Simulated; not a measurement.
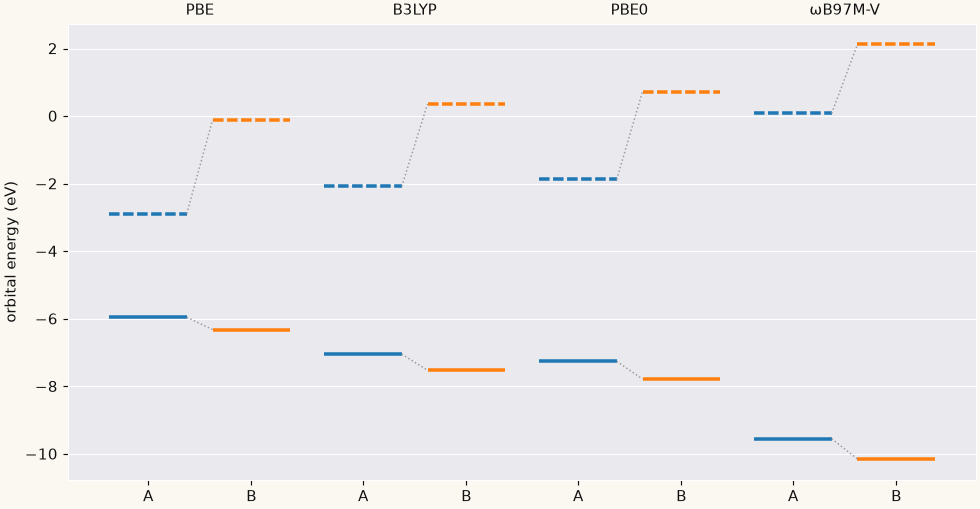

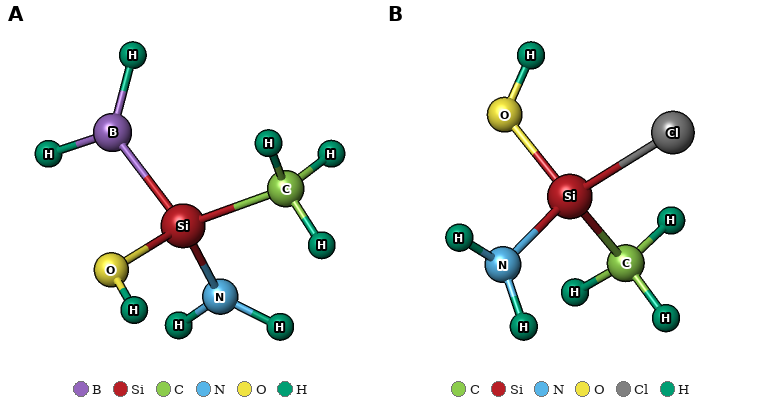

One change: A, CH₈BNOSi (SMILES B[Si@](C)(N)O), becomes B, CH₆ClNOSi (SMILES C[Si@](N)(O)Cl). BH₂ on Si is replaced by Cl. HOMO (solid) and LUMO (dashed) computed in def2-TZVPP at PBE0-D4/def2-TZVP geometries, both minima by their frequencies, gas phase. Empty levels above zero depend strongly on the basis.

What does the change do to HOMO and LUMO?

PBE: the HOMO falls by 0.36 eV, the LUMO rises by 2.78 eV, and the separation goes from 3.07 to 6.21 eV. B3LYP: the HOMO falls by 0.48 eV, the LUMO rises by 2.44 eV, and the separation goes from 4.96 to 7.88 eV. PBE0: the HOMO falls by 0.53 eV, the LUMO rises by 2.60 eV, and the separation goes from 5.38 to 8.51 eV. ωB97M-V: the HOMO falls by 0.60 eV, the LUMO rises by 2.04 eV, and the separation goes from 9.63 to 12.27 eV.

Do the functionals agree on the effect?

They agree on the direction for both levels; the HOMO shift lies between −0.60 and −0.36 eV and the LUMO shift between 2.04 and 2.78 eV, while the separations themselves differ by up to 6.6 eV between functionals.
